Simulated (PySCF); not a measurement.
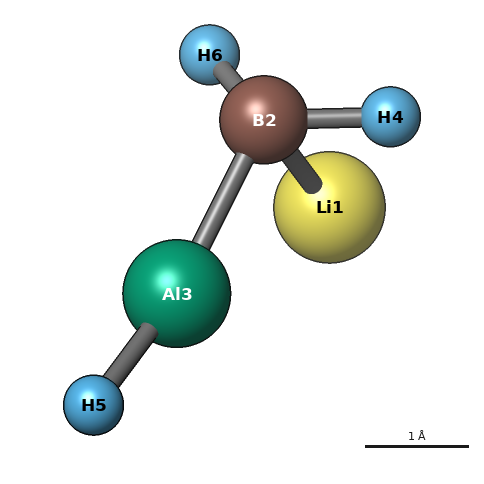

The computed structure is the end point of a PBE-D4/def2-SVP optimisation. No frequency run is at hand to confirm it as a minimum.

What are the angles Li1–B2–Al3, Li1–B2–H4, Al3–B2–H4, H4–B2–H6, B2–Al3–H5?

```
     angle  degrees
Li1–B2–Al3     90.2
 Li1–B2–H4     72.6
 Al3–B2–H4    117.1
  H4–B2–H6    114.3
 B2–Al3–H5    160.6
```

The run behind this (6 atoms in its input) took 4.3 min of wall time on 2 threads of AMD EPYC 9B45. The host was shared with other jobs, which can slow a run.
